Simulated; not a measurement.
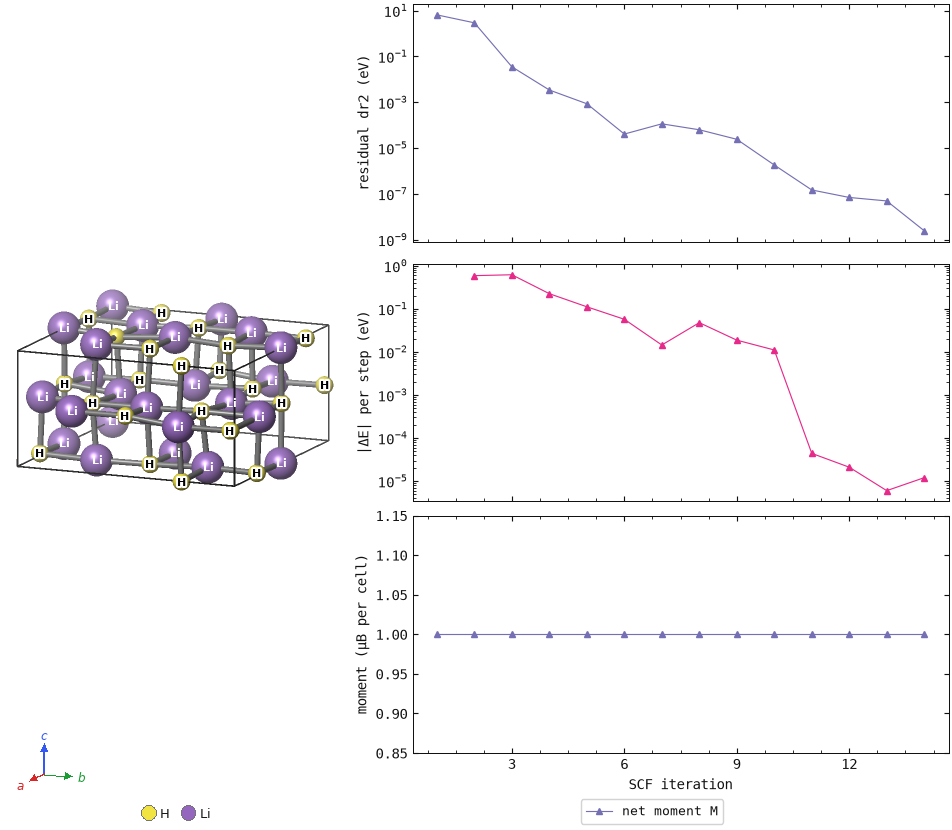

Beside the plot: the structure.

The plot shows the SCF iterations of a calculation: density residual dr2, step-to-step change of the Harris–Foulkes energy, magnetic moments. dr2 is the charge part; the magnetisation has a residual of its own.

H₁₅Li₁₆ (defect cell, 31 atoms in the cell), run with an electronic-structure code.

```
crystal:
  lattice:
    - [7.959938, 0.000000, 0.000000]
    - [0.000000, 7.959938, 0.000000]
    - [0.000000, 0.000000, 3.979969]
  atoms:
    - { symbol: H, position: [0.249683, 0.003582, 0.984049] }
    - { symbol: H, position: [0.244885, 0.508304, 0.987333] }
    - { symbol: H, position: [0.750026, 0.995002, 0.013475] }
    - { symbol: H, position: [0.737089, 0.497838, 0.000827] }
    - { symbol: H, position: [0.010276, 0.234618, 0.977366] }
    - { symbol: H, position: [0.992313, 0.752795, 0.994620] }
    - { symbol: H, position: [0.497514, 0.237269, 0.961796] }
    - { symbol: H, position: [0.510275, 0.759657, 0.981309] }
    - { symbol: H, position: [0.004573, 0.983237, 0.478944] }
    - { symbol: H, position: [0.999497, 0.497176, 0.521978] }
    - { symbol: H, position: [0.493871, 0.997839, 0.517204] }
    - { symbol: H, position: [0.262168, 0.243762, 0.501972] }
    - { symbol: H, position: [0.245505, 0.756647, 0.504552] }
    - { symbol: H, position: [0.760676, 0.241848, 0.492933] }
    - { symbol: H, position: [0.763321, 0.746430, 0.511139] }
    - { symbol: Li, position: [0.008854, 0.008288, 0.999376] }
    - { symbol: Li, position: [0.008108, 0.511151, 0.971328] }
    - { symbol: Li, position: [0.510937, 0.001864, 0.005945] }
    - { symbol: Li, position: [0.492143, 0.506218, 0.002119], spin: 0.6 }
    - { symbol: Li, position: [0.260579, 0.256221, 0.972010] }
    - { symbol: Li, position: [0.245372, 0.750720, 0.988427] }
    - { symbol: Li, position: [0.754059, 0.257631, 0.002282] }
    - { symbol: Li, position: [0.737477, 0.763499, 0.020460] }
    - { symbol: Li, position: [0.256263, 0.008462, 0.485376] }
    - { symbol: Li, position: [0.254485, 0.493865, 0.492202], spin: 0.6 }
    - { symbol: Li, position: [0.739656, 0.001984, 0.499324] }
    - { symbol: Li, position: [0.760614, 0.492057, 0.498357], spin: 0.6 }
    - { symbol: Li, position: [0.987129, 0.244333, 0.513630] }
    - { symbol: Li, position: [0.996716, 0.739875, 0.467488] }
    - { symbol: Li, position: [0.495383, 0.256397, 0.471060], spin: 0.6 }
    - { symbol: Li, position: [0.493580, 0.766429, 0.476148], spin: 0.6 }
kpoints:
  mp_grid: { grid: [2, 2, 2], shift: [0.5, 0.5, 0.5] }
hamiltonian:
  xc: pbesol
magnetization:
  spin_polarized: true
scf:
  occupations: { method: fermi_dirac, width: 0.01 }
  max_iter: 14
  mixing: { algorithm: anderson }
output:
  forces: true
  eigenvalues: true
  stress: true
```

Run as:
```bash
dft run in.yaml --threads 8 --pin off --max-ram 13300MiB --runs-dir r --events-out ev --progress --plain
```

Q: Did the calculation converge?

A: Not converged after 14 iterations. The residual is still falling at the last step (down to 2.4 × 10⁻⁹). The program keeps the magnetisation out of the quasi-Newton mixer until iteration 6 and then restarts the mixer with it.

Q: What is the residual at the start and at the end?

A: It starts near 7 and ends near 2 × 10⁻⁹ eV.

Q: What happens to the magnetisation?

A: The net moment stays at 1.0 μB per cell, though in an unconverged run this needn't be final.

Cost: the PBEsol single point behind this (31 atoms in its input) lasted 3.6 s of wall time on 8 threads of Arm Neoverse V2. The host was shared with other jobs. The program was a development build.
